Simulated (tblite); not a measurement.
## Geometry relaxation of C5H7F2NOSi (part 1 of 4)

The run: geometry relaxation of C5H7F2NOSi. Method and program: GFN2-xTB geometry optimisation, gas phase (tblite 0.8.0).

It belongs to a series of runs on one base structure; here: constitutional isomer.

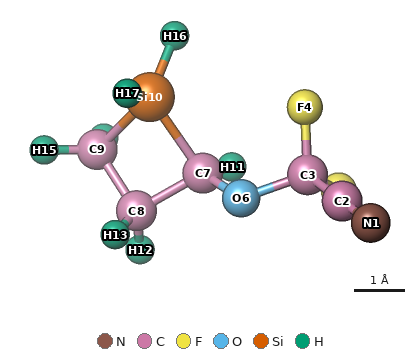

Figure 1. The input geometry (ball-and-stick view, seen at a tilt; atoms are numbered from 1 in the order of the input). Bond lengths as drawn: C–C 1.45 to 1.57 Å, C–F 1.36 to 1.38 Å, C–H 1.10 to 1.11 Å, C–N 1.18 Å, C–O 1.44 Å, C–Si 1.88 to 1.92 Å and H–Si 1.48 to 1.49 Å.

**Input file**
```
{"job": {"kind": "relax", "xc": "GFN2-xTB", "basis": "xTB"}, "charge": 0, "multiplicity": 1}
N      4.511100     0.189100     0.862800
C      3.512700    -0.013800     0.268600
C      2.285100    -0.285200    -0.462700
F      2.144300     0.600000    -1.506600
F      2.296600    -1.531200    -0.995600
O      1.108200    -0.175700     0.351900
C     -0.153900    -0.393000    -0.304400
C     -1.375500    -0.561300     0.667500
C     -2.425300     0.100000    -0.277000
Si    -1.045100     1.170700    -0.972300
H     -0.107800    -1.188000    -1.061000
H     -1.618500    -1.615200     0.901700
H     -1.267100    -0.054600     1.641800
H     -2.854900    -0.576300    -1.024300
H     -3.238700     0.644600     0.234900
H     -1.023900     1.299600    -2.444100
H     -0.754500     2.402400    -0.185200
```

The first line tells a small driver script what to run in tblite; the rest is the geometry in Å.

Hardware: 1 CPU thread, shared host.

Launched with:
```bash
OMP_NUM_THREADS=1 python <driver script> task.json out
```

**The program's output**
```
step      E/eV     max force
  0    -880.68902    4.649
  1    -880.26873   18.400
  2    -881.05801    1.605
  3    -881.10272    0.904
  4    -881.17597    0.987
  5    -881.19448    0.601
  6    -881.20973    0.244
  7    -881.21740    0.311
  8    -881.22985    0.432
  9    -881.23708    0.273
 10    -881.24208    0.148
 11    -881.24604    0.257
 12    -881.25016    0.289
 13    -881.25304    0.159
 14    -881.25481    0.078
 15    -881.25624    0.126
 16    -881.25779    0.182
 17    -881.25922    0.150
 18    -881.26032    0.074
 19    -881.26127    0.082
 20    -881.26247    0.140
 21    -881.26410    0.178
 22    -881.26604    0.144
 23    -881.26807    0.112
 24    -881.27043    0.175
 25    -881.27379    0.295
 26    -881.27857    0.375
 27    -881.28420    0.362
 28    -881.28964    0.217
 29    -881.29399    0.170
 30    -881.29706    0.161
 31    -881.29944    0.128
 32    -881.30125    0.092
 33    -881.30252    0.156
 34    -881.30382    0.126
 35    -881.30522    0.130
 36    -881.30718    0.098
 37    -881.30826    0.083
 38    -881.30987    0.108
 39    -881.31139    0.116
 40    -881.31302    0.114
 41    -881.31404    0.083
 42    -881.31459    0.058
 43    -881.31495    0.054
 44    -881.31530    0.067
 45    -881.31567    0.081
 46    -881.31607    0.062
 47    -881.31659    0.064
 48    -881.31691    0.048
 49    -881.31736    0.051
 50    -881.31771    0.052
 51    -881.31811    0.060
 52    -881.31861    0.065
 53    -881.31924    0.068
 54    -881.31984    0.070
 55    -881.32028    0.079
 56    -881.32060    0.052
 57    -881.32090    0.045
 58    -881.32122    0.069
 59    -881.32155    0.101
 60    -881.32185    0.091
 61    -881.32212    0.041
 62    -881.32239    0.047
 63    -881.32269    0.090
 64    -881.32306    0.117
 65    -881.32342    0.090
 66    -881.32369    0.038
 67    -881.32384    0.024
 68    -881.32395    0.045
 69    -881.32405    0.045
 70    -881.32416    0.027
 71    -881.32425    0.022
 72    -881.32430    0.029
 73    -881.32435    0.025
 74    -881.32442    0.024
 75    -881.32449    0.029
 76    -881.32457    0.038
 77    -881.32463    0.026
 78    -881.32467    0.012
 79    -881.32470    0.017
 80    -881.32474    0.029
 81    -881.32478    0.030
 82    -881.32482    0.018
 83    -881.32486    0.013
 84    -881.32489    0.018
 85    -881.32491    0.018
 86    -881.32494    0.012
 87    -881.32497    0.017
 88    -881.32501    0.030
 89    -881.32505    0.034
 90    -881.32509    0.024
 91    -881.32512    0.012
 92    -881.32516    0.021
 93    -881.32519    0.028
 94    -881.32523    0.029
 95    -881.32527    0.018
 96    -881.32531    0.016
 97    -881.32534    0.023
 98    -881.32537    0.020
 99    -881.32541    0.014
100    -881.32543    0.011
101    -881.32545    0.014
102    -881.32546    0.013
103    -881.32548    0.010
```

**Trajectory as extended XYZ (Å, eV, eV/Å), 47 of the 104 frames kept, from step=0 to step=103**
```
17
Properties=species:S:1:pos:R:3:forces:R:3 step=0 energy=-880.68902
N     4.5111    0.1891    0.8628   -3.9260  -0.7850  -2.3630
C     3.5127   -0.0138    0.2686    3.7750   0.7950   2.5720
C     2.2851   -0.2852   -0.4627   -3.1770   0.2140   0.8420
F     2.1443    0.6000   -1.5066    0.3240  -0.4160   0.0620
F     2.2966   -1.5312   -0.9956    0.3390   0.1870  -0.2830
O     1.1082   -0.1757    0.3519    2.2850  -0.4040  -0.5080
C    -0.1539   -0.3930   -0.3044   -0.4090   0.7720   0.3150
C    -1.3755   -0.5613    0.6675   -0.1470  -1.1380  -0.4300
C    -2.4253    0.1000   -0.2770   -0.3180   0.5010   0.8130
Si   -1.0451    1.1707   -0.9723    0.3730   0.8620  -0.9330
H    -0.1078   -1.1880   -1.0610    0.1180  -0.0700   0.5020
H    -1.6185   -1.6152    0.9017    0.2070   0.3250  -0.1170
H    -1.2671   -0.0546    1.6418    0.1530   0.0420  -0.7390
H    -2.8549   -0.5763   -1.0243    0.1250   0.0120   0.4750
H    -3.2387    0.6446    0.2349    0.2740  -0.5650  -0.1500
H    -1.0239    1.2996   -2.4441    0.0630   0.1610   0.2890
H    -0.7545    2.4024   -0.1852   -0.0600  -0.4920  -0.3460
17
Properties=species:S:1:pos:R:3:forces:R:3 step=2 energy=-881.05801
N     4.4960    0.1863    0.8526   -1.3310  -0.2770  -0.8540
C     3.5175   -0.0121    0.2800    0.3430   0.1410   0.6430
C     2.2218   -0.2799   -0.4415    0.0670   0.0400   0.3990
F     2.1516    0.5908   -1.5054    0.0720  -0.1410  -0.1480
F     2.3045   -1.5269   -1.0021    0.1770   0.0420  -0.3080
O     1.1560   -0.1846    0.3418   -0.2620  -0.1500   0.3630
C    -0.1622   -0.3763   -0.2974    0.0570   0.2170   0.1380
C    -1.3782   -0.5839    0.6581    0.0960   0.2610  -0.1810
C    -2.4302    0.1103   -0.2604    0.4930  -0.0290  -0.0740
Si   -1.0374    1.1890   -0.9922   -0.0110   0.1620  -0.1810
H    -0.1050   -1.1887   -1.0489    0.1110   0.2170   0.5500
H    -1.6140   -1.6097    0.8991    0.0600  -0.3740  -0.0560
H    -1.2636   -0.0541    1.6242    0.1150  -0.0970  -0.6910
H    -2.8519   -0.5754   -1.0129    0.1390   0.1620   0.4920
H    -3.2338    0.6324    0.2326   -0.2230  -0.1630   0.2770
H    -1.0224    1.3035   -2.4385    0.0820   0.1850  -0.1540
H    -0.7557    2.3915   -0.1931    0.0150  -0.1960  -0.2140
17
Properties=species:S:1:pos:R:3:forces:R:3 step=4 energy=-881.17597
N     4.4630    0.1792    0.8284    0.6150   0.1260   0.3090
C     3.4834   -0.0141    0.2914   -0.9520  -0.1450  -0.2180
C     2.2115   -0.2788   -0.4178   -0.1710  -0.1710  -0.3210
F     2.1570    0.5787   -1.5105   -0.0800  -0.0860   0.1900
F     2.3172   -1.5203   -1.0207    0.0230   0.1320   0.0110
O     1.1493   -0.1957    0.3631   -0.1750  -0.0290   0.1800
C    -0.1585   -0.3576   -0.2869    0.0850   0.0950   0.0450
C    -1.3727   -0.5850    0.6430    0.0700  -0.2320  -0.1170
C    -2.4100    0.1188   -0.2563   -0.1850   0.1920   0.1100
Si   -1.0357    1.2003   -1.0087    0.0170  -0.1530  -0.1010
H    -0.0966   -1.1760   -1.0121    0.1370   0.0150   0.1320
H    -1.6069   -1.6251    0.8923    0.1490   0.0750  -0.1970
H    -1.2543   -0.0563    1.5820    0.1410   0.1580   0.0540
H    -2.8429   -0.5678   -0.9817    0.0290  -0.0640   0.0590
H    -3.2401    0.6154    0.2473    0.1460  -0.1890   0.1450
H    -1.0164    1.3171   -2.4492    0.0750   0.1570  -0.2400
H    -0.7543    2.3792   -0.2076    0.0760   0.1180  -0.0400
17
Properties=species:S:1:pos:R:3:forces:R:3 step=7 energy=-881.21740
N     4.4476    0.1767    0.8152   -0.2760  -0.0260  -0.0650
C     3.4436   -0.0170    0.3082    0.2640   0.0240   0.1630
C     2.1906   -0.2884   -0.4204   -0.0150   0.0210   0.1390
F     2.1484    0.5702   -1.5001   -0.2060   0.0980   0.0530
F     2.3217   -1.5129   -1.0303   -0.1280  -0.1110   0.0140
O     1.1366   -0.2040    0.3806    0.0040  -0.0100  -0.0930
C    -0.1531   -0.3451   -0.2803   -0.0570  -0.0880  -0.0850
C    -1.3649   -0.5902    0.6328    0.0200   0.1580   0.0910
C    -2.4082    0.1286   -0.2493    0.0170  -0.1120  -0.0090
Si   -1.0337    1.1978   -1.0256   -0.0050   0.0360  -0.0550
H    -0.0796   -1.1709   -0.9875    0.1040  -0.0920  -0.1150
H    -1.5909   -1.6301    0.8722    0.1030   0.0270  -0.1180
H    -1.2379   -0.0478    1.5650    0.0850   0.0090   0.1170
H    -2.8375   -0.5691   -0.9634   -0.0460  -0.0540  -0.0620
H    -3.2357    0.5959    0.2717    0.0260   0.0030   0.1830
H    -1.0068    1.3368   -2.4724    0.0590   0.0850  -0.0490
H    -0.7472    2.3816   -0.2205    0.0500   0.0320  -0.1090
17
Properties=species:S:1:pos:R:3:forces:R:3 step=9 energy=-881.23708
N     4.4357    0.1776    0.8154   -0.2500  -0.0190  -0.0040
C     3.4265   -0.0206    0.3213    0.2730  -0.0010   0.0000
C     2.1784   -0.2941   -0.4161    0.0440   0.0750   0.1720
F     2.1224    0.5749   -1.4860   -0.0950   0.0510  -0.0040
F     2.3106   -1.5177   -1.0315   -0.1110  -0.0160   0.0290
O     1.1268   -0.2085    0.3827   -0.0010  -0.0040   0.0350
C    -0.1541   -0.3473   -0.2860   -0.0260  -0.0190  -0.1290
C    -1.3581   -0.5817    0.6355    0.0440   0.0590  -0.0440
C    -2.4105    0.1258   -0.2452    0.1030  -0.0290  -0.0070
Si   -1.0335    1.1962   -1.0393   -0.0540   0.0820  -0.0290
H    -0.0599   -1.1780   -0.9875   -0.0350  -0.0620  -0.0890
H    -1.5711   -1.6275    0.8487    0.0340  -0.0070   0.0610
H    -1.2199   -0.0404    1.5720    0.0320  -0.1070  -0.0400
H    -2.8395   -0.5764   -0.9613   -0.0260   0.0390   0.0780
H    -3.2276    0.5845    0.3023    0.0170   0.0110   0.0280
H    -0.9955    1.3563   -2.4916    0.0340   0.0270   0.1050
H    -0.7376    2.3888   -0.2374    0.0170  -0.0800  -0.1640
17
Properties=species:S:1:pos:R:3:forces:R:3 step=11 energy=-881.24604
N     4.4267    0.1793    0.8224    0.1740   0.0500   0.1830
C     3.4259   -0.0242    0.3215   -0.1480  -0.0440  -0.1620
C     2.1746   -0.2930   -0.4072   -0.0450   0.0100  -0.0520
F     2.1042    0.5802   -1.4781    0.0010  -0.0160   0.0430
F     2.2979   -1.5198   -1.0289   -0.0610   0.0870   0.0530
O     1.1216   -0.2102    0.3854   -0.0420   0.0120   0.0650
C    -0.1551   -0.3498   -0.2966    0.0540   0.0240  -0.0360
C    -1.3520   -0.5768    0.6340    0.0500  -0.1120  -0.1000
C    -2.4080    0.1241   -0.2428    0.0050   0.0750   0.0340
Si   -1.0368    1.1984   -1.0468   -0.0340  -0.0580   0.0050
H    -0.0534   -1.1855   -0.9944   -0.0740   0.0050  -0.0350
H    -1.5597   -1.6252    0.8417    0.0060  -0.0060   0.0930
H    -1.2094   -0.0431    1.5746    0.0400  -0.0850  -0.0910
H    -2.8425   -0.5779   -0.9567   -0.0110   0.0480   0.1020
H    -3.2212    0.5800    0.3172    0.0450   0.0040  -0.0470
H    -0.9882    1.3670   -2.4944    0.0130   0.0140   0.0400
H    -0.7317    2.3886   -0.2548    0.0260  -0.0080  -0.0930
17
Properties=species:S:1:pos:R:3:forces:R:3 step=13 energy=-881.25304
N     4.4191    0.1816    0.8342    0.1150   0.0180   0.1090
C     3.4273   -0.0275    0.3169   -0.1420   0.0170  -0.0370
C     2.1687   -0.2905   -0.4012   -0.0360  -0.0140  -0.0940
F     2.0899    0.5838   -1.4700    0.0350   0.0010   0.0240
F     2.2831   -1.5164   -1.0237   -0.0230   0.0420   0.0130
O     1.1153   -0.2109    0.3914   -0.0110   0.0270  -0.0140
C    -0.1529   -0.3506   -0.3074    0.0260  -0.0200   0.0560
C    -1.3440   -0.5791    0.6263   -0.0070  -0.1150  -0.0180
C    -2.4038    0.1265   -0.2390   -0.0510   0.0200   0.0430
Si   -1.0414    1.1969   -1.0526    0.0430  -0.0970   0.0150
H    -0.0536   -1.1906   -1.0023   -0.0290   0.0550  -0.0130
H    -1.5505   -1.6253    0.8432   -0.0110  -0.0470   0.0330
H    -1.1978   -0.0522    1.5686    0.0710  -0.0170  -0.0590
H    -2.8458   -0.5753   -0.9452   -0.0310   0.0080   0.0240
H    -3.2140    0.5778    0.3263    0.0200   0.0530  -0.0090
H    -0.9815    1.3763   -2.4936   -0.0070  -0.0020  -0.0620
H    -0.7251    2.3875   -0.2758    0.0380   0.0730  -0.0100
17
Properties=species:S:1:pos:R:3:forces:R:3 step=16 energy=-881.25779
N     4.4123    0.1819    0.8464   -0.1700  -0.0370  -0.0550
C     3.4230   -0.0249    0.3180    0.0970   0.0440   0.1110
C     2.1633   -0.2885   -0.4027    0.0370   0.0340   0.0560
F     2.0848    0.5878   -1.4649    0.0250   0.0420  -0.0570
F     2.2716   -1.5119   -1.0215    0.0130  -0.0320  -0.0440
O     1.1111   -0.2086    0.3935    0.0220   0.0050  -0.0260
C    -0.1511   -0.3541   -0.3086   -0.0510  -0.0300  -0.0060
C    -1.3407   -0.5901    0.6211   -0.0300   0.0270   0.0560
C    -2.4036    0.1274   -0.2327    0.0270  -0.0490  -0.0100
Si   -1.0386    1.1894   -1.0557    0.0230   0.0590  -0.0080
H    -0.0554   -1.1878   -1.0088    0.0360  -0.0030  -0.0340
H    -1.5463   -1.6337    0.8471   -0.0250  -0.0650  -0.0150
H    -1.1813   -0.0603    1.5577    0.0410  -0.0020   0.0340
H    -2.8527   -0.5726   -0.9349   -0.0550  -0.0010  -0.0150
H    -3.2084    0.5838    0.3335    0.0080   0.0630   0.0370
H    -0.9782    1.3812   -2.4992   -0.0160  -0.0420   0.0110
H    -0.7166    2.3930   -0.2922    0.0170  -0.0110  -0.0350
17
Properties=species:S:1:pos:R:3:forces:R:3 step=18 energy=-881.26032
N     4.4052    0.1813    0.8556   -0.0600  -0.0050   0.0060
C     3.4188   -0.0213    0.3222    0.0010  -0.0100   0.0300
C     2.1623   -0.2855   -0.4027   -0.0010   0.0190   0.0150
F     2.0842    0.5933   -1.4651    0.0350   0.0030  -0.0300
F     2.2656   -1.5105   -1.0226    0.0520   0.0270  -0.0300
O     1.1099   -0.2063    0.3921   -0.0170  -0.0140  -0.0080
C    -0.1532   -0.3590   -0.3091   -0.0130   0.0080  -0.0430
C    -1.3412   -0.5974    0.6222    0.0100   0.0300   0.0100
C    -2.4039    0.1252   -0.2288    0.0240   0.0100  -0.0130
Si   -1.0348    1.1870   -1.0574   -0.0480   0.0350   0.0000
H    -0.0542   -1.1859   -1.0160    0.0410  -0.0320  -0.0120
H    -1.5459   -1.6430    0.8485   -0.0210   0.0070  -0.0240
H    -1.1678   -0.0650    1.5547   -0.0110  -0.0230   0.0570
H    -2.8616   -0.5713   -0.9305   -0.0350   0.0250   0.0190
H    -3.2031    0.5929    0.3398    0.0460   0.0140   0.0110
H    -0.9778    1.3805   -2.5028   -0.0160  -0.0580   0.0430
H    -0.7097    2.3972   -0.3040    0.0120  -0.0350  -0.0320
17
Properties=species:S:1:pos:R:3:forces:R:3 step=20 energy=-881.26247
N     4.3967    0.1807    0.8650    0.1000   0.0280   0.0940
C     3.4139   -0.0195    0.3270   -0.1240  -0.0370  -0.0540
C     2.1612   -0.2818   -0.4022   -0.0310  -0.0140  -0.0650
F     2.0865    0.5979   -1.4672    0.0310  -0.0230   0.0280
F     2.2649   -1.5070   -1.0257    0.0640   0.0610  -0.0080
O     1.1076   -0.2054    0.3897   -0.0330  -0.0070  -0.0220
C    -0.1556   -0.3625   -0.3129    0.0360   0.0180  -0.0230
C    -1.3407   -0.6014    0.6237    0.0320  -0.0120  -0.0470
C    -2.4027    0.1246   -0.2262   -0.0220   0.0540   0.0260
Si   -1.0355    1.1869   -1.0586   -0.0510  -0.0590   0.0100
H    -0.0500   -1.1869   -1.0230    0.0130  -0.0200   0.0220
H    -1.5473   -1.6493    0.8476   -0.0080   0.0760  -0.0310
H    -1.1579   -0.0709    1.5570   -0.0430  -0.0440   0.0160
H    -2.8716   -0.5683   -0.9256   -0.0040   0.0360   0.0440
H    -3.1950    0.6014    0.3457    0.0430  -0.0090   0.0060
H    -0.9788    1.3751   -2.5025   -0.0200  -0.0520  -0.0020
H    -0.7030    2.3983   -0.3157    0.0170   0.0020   0.0050
```

Time and hardware: the GFN2-xTB geometry optimisation behind this (17 atoms in its input) took 0.73 s of wall time on one thread of Arm Neoverse V2, with a peak memory of 0.18 GiB. The machine was shared with other jobs.
